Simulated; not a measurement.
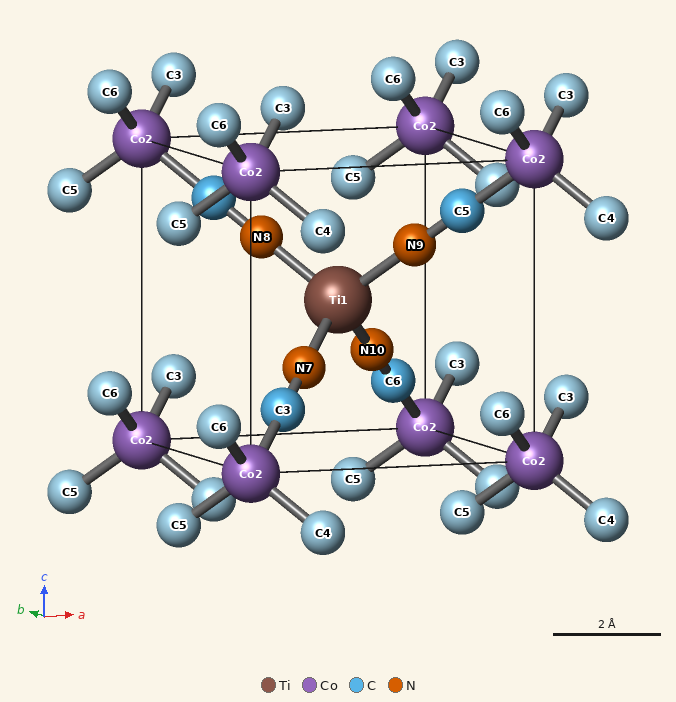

*The structure (ball-and-stick view of the cell of the calculation, seen slightly off an axis; neighbours outside the cell are drawn fainter; atoms are numbered from 1 in the order of the input). An atom can appear more than once, as a periodic image.*

## Single-point calculation of TiCoC₄N₄

- system: TiCoC₄N₄ (P-43m, 10 atoms in the cell)
- method: DFT, PBE, plane waves, PAW, Ueff = 2 eV on Co d, spin-polarised

The structure was made by a generator, so it may or may not be a known phase. Figures and captions count atoms from 1; the log counts them from 0 in places.

### Input
```yaml
crystal:
  lattice:
    - [5.6981726524, 0.0, 0.0]
    - [0.0, 5.6981726524, 0.0]
    - [0.0, 0.0, 5.6981726524]
  atoms:
    - { symbol: Ti, position: [0.5, 0.5, 0.5], spin: 0.18 }
    - { symbol: Co, position: [0.0, 0.0, 0.0], spin: -0.94 }
    - { symbol: C, position: [0.1836163678, 0.1836163678, 0.1836163678] }
    - { symbol: C, position: [0.1836163678, 0.8163836322, 0.8163836322] }
    - { symbol: C, position: [0.8163836322, 0.1836163678, 0.8163836322] }
    - { symbol: C, position: [0.8163836322, 0.8163836322, 0.1836163678] }
    - { symbol: "N", position: [0.3049526848, 0.3049526848, 0.3049526848] }
    - { symbol: "N", position: [0.3049526848, 0.6950473152, 0.6950473152] }
    - { symbol: "N", position: [0.6950473152, 0.3049526848, 0.6950473152] }
    - { symbol: "N", position: [0.6950473152, 0.6950473152, 0.3049526848] }
basis:
  ecutwfc: 420
kpoints:
  mp_grid: { grid: [8, 8, 8] }
hamiltonian:
  xc: pbe
  pseudopotentials: { kind: paw, source: dft }
  hubbard: { sites: [{ species: Co, l: d, u_eff: 2.0 }], double_counting: fll }
scf:
  occupations: { method: gaussian, width: 0.1 }
output:
  forces: true
  eigenvalues: true
  stress: true
magnetization:
  spin_polarized: true
```

Machine: 1 thread of Intel Xeon @ 2.50GHz (Skylake/Cascade Lake), 189 GiB of memory available, shared host.

Command:
```bash
dft run input.yaml --threads 1 --pin off --max-ram 2560MiB --backend cpu --events-out ev --progress --plain --runs-dir out
```

### The program's output
```
Warning: basis.ecutwfc = 420 eV is below the records' recommended 900 eV, and the density's cutoff is lower with it unless basis.ecutrho_ratio is high enough to keep the records' density cutoff: compare with a run at a higher cutoff
Ti: projections on atomic orbitals take those of the free atom [Ne] 3s2 3p6 3d2 4s2, of charge +0.00 (hamiltonian.pseudopotentials.projection_atoms); the dataset's partial waves leave at most 3.9e-6 of an orbital's norm unspanned inside its sphere
Co: projections on atomic orbitals take those of the free atom [Ne] 3s2 3p6 3d7 4s2, of charge +0.00 (hamiltonian.pseudopotentials.projection_atoms); the dataset's partial waves leave at most 3.4e-8 of an orbital's norm unspanned inside its sphere
C: projections on atomic orbitals take those of the free atom [He] 2s2 2p2, of charge +0.00 (hamiltonian.pseudopotentials.projection_atoms); the dataset's partial waves leave at most 1.9e-11 of an orbital's norm unspanned inside its sphere
N: projections on atomic orbitals take those of the free atom [He] 2s2 2p3, of charge +0.00 (hamiltonian.pseudopotentials.projection_atoms); the dataset's partial waves leave at most 2.6e-11 of an orbital's norm unspanned inside its sphere
Engine: dft, x86_64-unknown-linux-gnu
Pseudopotentials: kind: paw
Pseudopotential: Ti, paw, valence charge 12, recommended cutoff 740 eV (normal), Ti.paw
Pseudopotential: Co, paw, valence charge 17, recommended cutoff 900 eV (normal), Co.paw
Pseudopotential: C, paw, valence charge 4, recommended cutoff 820 eV (normal), C.paw
Pseudopotential: N, paw, valence charge 5, recommended cutoff 870 eV (normal), N.paw
Functional definition: PBE
  parameter kappa = 0.804
  parameter beta = 0.06672455060314922
  exchange = pbe_x(kappa = kappa, mu = beta*pi^2/3)
  correlation = pbe_c(beta = beta)
Crystal: 10 atoms, lattice volume = 185.015 Å³
Basis set: ecut = 420 eV, 3695 PW (Γ), exchange–correlation on 80×80×80 points (8 copies of the dense FFT grid, shifted against one another)
Bands: 44, of which v1, the nominal top of the filled ones, is band 33 counted from 1 (32 counted from 0)
Symmetry: 24 space group operations
Space group: P-43m (ITA 215), of the structure as read, at distance tolerance 5.7e-5 Å
Magnetic group: BNS 215.70 (UNI 1572), of the structure as read, at distance tolerance 5.7e-5 Å
k-points: 35 of 512 (time reversal used)
Non-local potential: Ti, projectors of the file, l = 0: 2, l = 1: 2, l = 2: 2, l = 3: 1
Non-local potential: Co, projectors of the file, l = 0: 3, l = 1: 3, l = 2: 3, l = 3: 2, l = 4: 1
Non-local potential: C, projectors of the file, l = 0: 2, l = 1: 2
Non-local potential: N, projectors of the file, l = 0: 2, l = 1: 2, l = 2: 1, l = 3: 1
PAW form: soft (Blöchl's): semilocal exchange-correlation on the pseudo side does not see the compensation charge
PAW one-centre angular grid: Ti, 590 points (default); XC on 64 Gauss nodes
PAW one-centre angular grid: Co, 590 points (default); XC on 64 Gauss nodes
PAW one-centre angular grid: C, 110 points (default); XC on 64 Gauss nodes
PAW one-centre angular grid: N, 194 points (default); XC on 64 Gauss nodes
Initial density: superposition of atomic densities (chi_scale 0.1, normalization cell, long waves kept (reshape's long-wave potential 0.06 eV rms))
Starting moments: Σ|m| = 1.12 μB on 2 of 10 sites
Initial wavefunctions: pseudopotential atomic-orbital guess
Functional: x = pbe(κ = 0.804, μ = 0.2195149727645171), c = pbe(β = 0.06672455060314922)
SCF iter   1: F=—  HF=-10166.744201 eV  |F-HF|=—  |Δ(HF+E_count)|=         —  Δρ=9.62e-2 (↑9.62e-2 ↓7.42e-2)  dr2=8.40e1  dr2_m=3.80e-1  M=-1.000 μB ∫|m|=1.006 μB  β_m=0.30  ethr=3.10e-3  ⟨swp⟩=6.1  Hψ=12693  notcnv=0
preconditioner: auto → Kerker (q_TF=auto, 2.292 Å⁻¹)  [metal: Δε(μ)=0.002 eV  Ē_g=11.457 eV  σ=0.100 eV  W_gap=0.01  n_scr=32 (ndim 8)  ℏωp=19.1 eV  f_vac=0.123  D(μ)=11.89/eV (n_scr^D=122)]
spin=Collinear: Kerker preconditioning applied to the charge; magnetization (m = ρ↑ − ρ↓) channel mixes plain (no charge-response kernel on spin).
SCF iter   2: F=—  HF=-10157.417292 eV  |F-HF|=—  |Δ(HF+E_count)|=    9.33e0  Δρ=5.29e-2 (↑5.29e-2 ↓5.17e-2)  dr2=1.37e1  dr2_m=4.64e-2  M=-1.000 μB ∫|m|=1.238 μB  β_m=0.30  ethr=3.10e-3  ⟨swp⟩=3.0  Hψ=7000  notcnv=0  defer=420
SCF iter   3: F=—  HF=-10155.456556 eV  |F-HF|=—  |Δ(HF+E_count)|=    1.96e0  Δρ=3.68e-2 (↑3.68e-2 ↓3.41e-2)  dr2=1.80e1  dr2_m=2.62e-2  M=-1.000 μB ∫|m|=1.091 μB  β_m=0.30  ethr=3.10e-3  ⟨swp⟩=3.0  Hψ=6564  notcnv=0  defer=420
SCF iter   4: F=—  HF=-10154.926872 eV  |F-HF|=—  |Δ(HF+E_count)|=   5.30e-1  Δρ=8.15e-2 (↑8.15e-2 ↓6.46e-2)  dr2=5.97e1  dr2_m=1.51e-1  M=-1.138 μB ∫|m|=1.762 μB  β_m=1.00  ethr=3.10e-3  ⟨swp⟩=3.0  Hψ=6156  notcnv=0  defer=421
SCF iter   5: F=—  HF=-10152.977260 eV  |F-HF|=—  |Δ(HF+E_count)|=    1.95e0  Δρ=1.02e-2 (↑1.02e-2 ↓9.50e-3)  dr2=1.33e0  dr2_m=6.08e-3  M=-1.000 μB ∫|m|=1.653 μB  β_m=0.30  ethr=3.10e-3  ⟨swp⟩=3.6  Hψ=6120  notcnv=0  defer=338
SCF iter   6: F=—  HF=-10152.851900 eV  |F-HF|=—  |Δ(HF+E_count)|=   1.25e-1  Δρ=2.03e-2 (↑2.03e-2 ↓1.51e-2)  dr2=3.36e0  dr2_m=1.87e-2  M=-1.000 μB ∫|m|=1.424 μB  β_m=0.30  ethr=2.04e-3  ⟨swp⟩=3.0  Hψ=6344  notcnv=0  defer=394
SCF iter   7: F=—  HF=-10152.779947 eV  |F-HF|=—  |Δ(HF+E_count)|=   7.20e-2  Δρ=1.36e-2 (↑1.36e-2 ↓9.64e-3)  dr2=9.50e-1  dr2_m=1.28e-2  M=-1.000 μB ∫|m|=1.695 μB  β_m=1.00  ethr=2.04e-3  ⟨swp⟩=2.1  Hψ=4364  notcnv=0  defer=410
SCF iter   8: F=—  HF=-10152.803677 eV  |F-HF|=—  |Δ(HF+E_count)|=   2.37e-2  Δρ=1.40e-2 (↑1.40e-2 ↓1.08e-2)  dr2=1.82e0  dr2_m=5.03e-3  M=-1.000 μB ∫|m|=1.553 μB  β_m=0.30  ethr=1.46e-3  ⟨swp⟩=2.0  Hψ=4131  notcnv=0  defer=414
SCF iter   9: F=—  HF=-10152.721521 eV  |F-HF|=—  |Δ(HF+E_count)|=   8.22e-2  Δρ=5.27e-3 (↑3.76e-3 ↓5.27e-3)  dr2=2.84e-1  dr2_m=1.82e-3  M=-1.000 μB ∫|m|=1.689 μB  β_m=1.00  ethr=1.46e-3  ⟨swp⟩=2.0  Hψ=3486  notcnv=0  defer=420
SCF iter  10: F=—  HF=-10152.710151 eV  |F-HF|=—  |Δ(HF+E_count)|=   1.14e-2  Δρ=3.10e-3 (↑1.03e-3 ↓3.10e-3)  dr2=1.97e-2  dr2_m=6.16e-3  M=-1.000 μB ∫|m|=1.810 μB  β_m=1.00  ethr=4.37e-4  ⟨swp⟩=2.0  Hψ=3570  notcnv=0  defer=420
SCF iter  11: F=—  HF=-10152.716383 eV  |F-HF|=—  |Δ(HF+E_count)|=   6.23e-3  Δρ=1.89e-3 (↑9.35e-4 ↓1.89e-3)  dr2=6.46e-3  dr2_m=2.92e-3  M=-1.000 μB ∫|m|=1.896 μB  β_m=1.00  ethr=3.03e-5  ⟨swp⟩=2.0  Hψ=3237  notcnv=0  defer=420
SCF iter  12: F=—  HF=-10152.721452 eV  |F-HF|=—  |Δ(HF+E_count)|=   5.07e-3  Δρ=1.60e-3 (↑1.60e-3 ↓9.88e-4)  dr2=1.48e-3  dr2_m=2.72e-3  M=-1.000 μB ∫|m|=1.983 μB  β_m=1.00  ethr=9.94e-6  ⟨swp⟩=2.2  Hψ=3479  notcnv=0  defer=420
SCF iter  13: F=—  HF=-10152.725772 eV  |F-HF|=—  |Δ(HF+E_count)|=   4.32e-3  Δρ=1.10e-3 (↑2.69e-4 ↓1.10e-3)  dr2=3.25e-3  dr2_m=6.05e-4  M=-1.000 μB ∫|m|=2.021 μB  β_m=1.00  ethr=2.28e-6  ⟨swp⟩=2.4  Hψ=4329  notcnv=0  defer=420
SCF iter  14: F=—  HF=-10152.728984 eV  |F-HF|=—  |Δ(HF+E_count)|=   3.21e-3  Δρ=1.31e-3 (↑1.31e-3 ↓4.86e-4)  dr2=2.30e-3  dr2_m=1.35e-3  M=-1.000 μB ∫|m|=2.080 μB  β_m=1.00  ethr=2.28e-6  ⟨swp⟩=2.0  Hψ=4180  notcnv=0  defer=420
SCF iter  15: F=—  HF=-10152.731324 eV  |F-HF|=—  |Δ(HF+E_count)|=   2.34e-3  Δρ=1.08e-3 (↑1.08e-3 ↓2.31e-4)  dr2=2.63e-3  dr2_m=6.84e-4  M=-1.000 μB ∫|m|=2.121 μB  β_m=0.30  ethr=2.28e-6  ⟨swp⟩=2.0  Hψ=3375  notcnv=0  defer=420
Mixer restart at iter 15: flushing history
spin-set hold released at iteration 15 (site moments' squared step at or under half its running peak, from the soft ceiling on): the magnetisation degrees of freedom join the quasi-Newton model from the next iteration; the mixer history was flushed
SCF iter  16: F=—  HF=-10152.733527 eV  |F-HF|=—  |Δ(HF+E_count)|=   2.20e-3  Δρ=1.03e-3 (↑2.27e-4 ↓1.03e-3)  dr2=1.43e-3  dr2_m=5.58e-4  M=-1.000 μB ∫|m|=2.121 μB  β_m=0.51  ethr=2.28e-6  ⟨swp⟩=2.2  Hψ=3482  notcnv=0  defer=420
SCF iter  17: F=—  HF=-10152.736581 eV  |F-HF|=—  |Δ(HF+E_count)|=   3.05e-3  Δρ=2.73e-3 (↑2.73e-3 ↓2.97e-4)  dr2=2.25e-2  dr2_m=2.63e-3  M=-1.000 μB ∫|m|=2.187 μB  β_m=0.18  ethr=2.20e-6  ⟨swp⟩=2.0  Hψ=4970  notcnv=0  defer=420  recentre
SCF iter  18: F=—  HF=-10152.735474 eV  |F-HF|=—  |Δ(HF+E_count)|=   1.11e-3  Δρ=7.35e-4 (↑6.49e-4 ↓7.35e-4)  dr2=2.53e-4  dr2_m=7.56e-4  M=-1.000 μB ∫|m|=2.162 μB  β_m=0.32  ethr=2.20e-6  ⟨swp⟩=2.4  Hψ=4970  notcnv=0  defer=420
SCF iter  19: F=—  HF=-10152.737537 eV  |F-HF|=—  |Δ(HF+E_count)|=   2.06e-3  Δρ=4.00e-4 (↑4.00e-4 ↓1.63e-4)  dr2=2.70e-4  dr2_m=1.18e-4  M=-1.000 μB ∫|m|=2.235 μB  β_m=0.39  ethr=3.89e-7  ⟨swp⟩=3.2  Hψ=6466  notcnv=0  defer=420
SCF iter  20: F=—  HF=-10152.737750 eV  |F-HF|=—  |Δ(HF+E_count)|=   2.13e-4  Δρ=7.25e-5 (↑7.25e-5 ↓5.41e-5)  dr2=4.14e-5  dr2_m=3.55e-6  M=-1.000 μB ∫|m|=2.269 μB  β_m=0.63  ethr=3.89e-7  ⟨swp⟩=2.7  Hψ=5069  notcnv=0  defer=420
SCF iter  21: F=—  HF=-10152.737752 eV  |F-HF|=—  |Δ(HF+E_count)|=   2.36e-6  Δρ=6.90e-5 (↑6.90e-5 ↓3.79e-5)  dr2=3.17e-5  dr2_m=1.70e-6  M=-1.000 μB ∫|m|=2.270 μB  β_m=0.78  ethr=6.37e-8  ⟨swp⟩=1.0  Hψ=2900  notcnv=0  defer=420
SCF iter  22: F=—  HF=-10152.737753 eV  |F-HF|=—  |Δ(HF+E_count)|=   8.62e-7  Δρ=1.24e-5 (↑1.24e-5 ↓1.14e-5)  dr2=1.59e-6  dr2_m=6.32e-8  M=-1.000 μB ∫|m|=2.272 μB  β_m=0.76  ethr=4.88e-8  ⟨swp⟩=1.6  Hψ=3195  notcnv=0  defer=420
SCF iter  23: F=—  HF=-10152.737753 eV  |F-HF|=—  |Δ(HF+E_count)|=   2.53e-7  Δρ=9.38e-6 (↑7.73e-6 ↓9.38e-6)  dr2=5.28e-7  dr2_m=2.61e-8  M=-1.000 μB ∫|m|=2.272 μB  β_m=0.88  ethr=2.44e-9  ⟨swp⟩=2.0  Hψ=4192  notcnv=0  defer=420
SCF iter  24: F=-10152.737753 eV  HF=-10152.737753 eV  |F-HF|=1.87e-8  |Δ(HF+E_count)|=   2.34e-7  Δρ=3.58e-6 (↑3.58e-6 ↓1.96e-6)  dr2=6.27e-8  dr2_m=2.28e-9  M=-1.000 μB ∫|m|=2.271 μB  ethr=1.54e-10  ⟨swp⟩=10.9  Hψ=16142  notcnv=0
SCF 1 converged in 24 iterations: F = -10152.737753 eV  dr2 = 6.27e-8
  greatest PAW one-centre occupation: 0.987 electrons in one spin orbital (limit 2), on the Co atom at site 1 (counted from 0), in its partial waves of l = 0
```

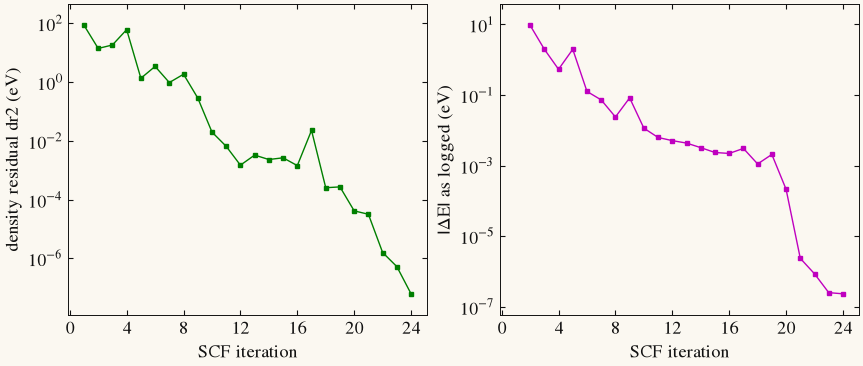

*Convergence of the self-consistent field: density residual dr2 and size of the energy change against the SCF iteration.*

The residual falls unevenly and jumps up by a factor of two or more 4 times on the way down.

```
SCF converged after 24 iterations
Magnetization: -1.0000 μB (32.0000 up, 33.0000 down)
Absolute magnetization: 2.2732 μB (∫|ρ↑−ρ↓|, with the PAW one-centre terms)
Spin contamination: 0.3789 ħ² per cell (⟨S²⟩ above its minimum at these occupations)
Per-site moments (μB) at R_I (Å): [(0.2877318952445779, 0.7940725091713), (-1.1720867486562518, 0.7475350776008339), (0.014529149548218745, 0.4939818504807303), (0.01452914954821874, 0.4939818504807305), (0.014529149548218743, 0.4939818504807305), (0.014529149548218661, 0.4939818504807305), (-0.028196871908953446, 0.4939818504807303), (-0.0281968719089535, 0.4939818504807305), (-0.02819687190895346, 0.4939818504807305), (-0.028196871908953477, 0.4939818504807305)]
Free energy (F): -10152.737753 eV
Harris-Foulkes:  -10152.737753 eV  (|F-HF|=1.87e-8)
Internal energy: -10152.712089 eV  (E = F + TS)
E sigma→0 (E₀):  -10152.724921 eV
Entropy (-TS):   -0.025665 eV (-2.566 meV/atom)
Fermi energy:    2.249490 eV
--- Per-component energies (eV) ---
  E_band       = -1061.248593
  E_kinetic    = 2246.758850
  E_local      = -10039.722401  (includes V_loc(G=0)·N_el)
  E_nonlocal   = 1084.970422
  E_hartree    = 3500.281762
  E_xc         = -827.299474
  E_vxc        = -1045.605779  (∫ρ·V_xc dr)
  E_hubbard    = 1.498934  (on-site DFT+U / exact-exchange correction)
  E_vhub       = -4.572915  (the Hubbard potential's part of the band-sum identity)
  E_paw        = -3181.807452  (= ΣΔE_a)
  E_vpaw       = -303.624039  (= ΣTr[D̂ρ^β])
  E_aug_tail   = -0.000162  (compensation charges beyond the density's cutoff)
  E_ewald      = -2937.392568
  E_smearing   = -0.025665  (= −TS)
  E_closure    = 0.000000  (closes the sum)
  Σ components = -10152.737753   (vs F -10152.737753, Δ=0.00e0)
--- Forces (eV/Å), atoms counted from 1 ---
  atom   1  Ti     0.00000000    -0.00000000     0.00000000
  atom   2  Co     0.00000000    -0.00000000     0.00000000
  atom   3  C      0.16288410     0.16288410     0.16288410
  atom   4  C      0.16288410    -0.16288410    -0.16288410
  atom   5  C     -0.16288410     0.16288410    -0.16288410
  atom   6  C     -0.16288410    -0.16288410     0.16288410
  atom   7  N      0.06932329     0.06932329     0.06932329
  atom   8  N      0.06932329    -0.06932329    -0.06932329
  atom   9  N     -0.06932329     0.06932329    -0.06932329
  atom  10  N     -0.06932329    -0.06932329     0.06932329
  max |Σ_I F_I| component: 1.80e-16 eV/Å
--- Stress (GPa, compression-positive) ---
        2.429729       0.000000      -0.000000
        0.000000       2.429729       0.000000
       -0.000000       0.000000       2.429729
  P = ⅓ Tr σ = 2.4297 GPa (24.297 kbar)
--- Band table (eV; the first three rows and the last of 70) ---
  k-point 0 ↑: bands = ["-93.1034", "-56.1896", "-56.1896", "-56.1896", "-56.0070", "-32.2769", "-32.2769", "-32.2769", "-16.0093", "-15.8342", "-15.8342", "-15.8342", "-6.5674", "-5.5803", "-5.5803", "-5.5803", "-4.1446", "-2.9422", "-2.9422", "-2.7231", "-2.7231", "-2.7231", "-2.0139", "-2.0139", "-2.0139", "-1.6820", "-1.6820", "-1.6820", "0.1287", "0.1287", "2.0397", "2.0397", "2.0397", "2.9069", "2.9069", "4.0637", "4.0637", "4.0637", "6.9280", "7.0804", "7.0804", "7.0804", "7.2618", "7.2618"]
  k-point 1 ↑: bands = ["-93.1033", "-56.1777", "-56.1777", "-56.1644", "-56.0070", "-32.2754", "-32.2754", "-32.2735", "-16.0008", "-15.8373", "-15.8332", "-15.8332", "-6.5391", "-5.6301", "-5.5737", "-5.5737", "-4.0856", "-2.9243", "-2.9068", "-2.7152", "-2.7026", "-2.7026", "-2.0504", "-2.0010", "-2.0010", "-1.7535", "-1.6865", "-1.6865", "0.2022", "0.2325", "1.9644", "2.1160", "2.1160", "2.8744", "3.0472", "4.0680", "4.1060", "4.1060", "6.9600", "7.0300", "7.0300", "7.0358", "7.2404", "7.3010"]
  k-point 2 ↑: bands = ["-93.1034", "-56.1798", "-56.1798", "-56.1733", "-56.0070", "-32.2758", "-32.2758", "-32.2748", "-15.9846", "-15.8557", "-15.8332", "-15.8332", "-6.4673", "-5.7766", "-5.5741", "-5.5741", "-3.9685", "-2.8943", "-2.8169", "-2.7288", "-2.7094", "-2.7094", "-2.1703", "-1.9814", "-1.9814", "-1.9601", "-1.7371", "-1.7371", "0.2445", "0.3925", "1.7731", "2.1843", "2.1843", "2.8136", "3.2856", "4.0637", "4.1678", "4.1678", "6.7927", "6.8685", "6.8685", "7.1466", "7.2392", "7.3026"]
  k-point 34 ↓: bands = ["-94.6177", "-57.6253", "-57.6253", "-57.6253", "-55.6156", "-31.8801", "-31.8801", "-31.8801", "-15.9770", "-15.9027", "-15.9027", "-15.9027", "-6.6553", "-5.6157", "-5.6157", "-5.6157", "-4.0067", "-3.2825", "-3.2825", "-3.2825", "-2.7539", "-2.7539", "-2.7539", "-2.4620", "-2.4620", "-1.5130", "-1.5130", "-1.5130", "-0.2852", "-0.2852", "1.1319", "1.1319", "1.1319", "3.3538", "3.3538", "4.0719", "4.0719", "4.0719", "7.0082", "7.0082", "7.0082", "7.1017", "7.1017", "7.1017"]
Occupation matrices written to [file]
```

### Key numbers

| quantity | value |
| --- | --- |
| outcome | converged |
| space group (tolerance 0.01 Å) | P-43m (215) |
| electrons treated | 65 |
| free energy | −10152.7378 eV |
| Fermi energy | 2.249 eV |
| gap on the k-point mesh | none (metallic) |
| net moment of the cell | −1.00 μB |
| integrated absolute moment | 2.27 μB |
| pressure | 2.43 GPa |
| largest force (length of the vector) | 0.282 eV/Å |
| wall time | 3.6 min |
| peak memory | 0.84 GiB |

### Notes

Settings chosen away from the usual ones: hamiltonian.pseudopotentials set to {"kind": "paw", "source": "dft"}; hamiltonian.hubbard set to {"sites": [{"species": "Co", "l": "d", "u_eff": 2.0}], "double_counting": "fll"}. These settings are looser than, or depart from, a standard set-up, so the numbers are not reference values for this system. The program warns: the cutoff is below the recommended one.
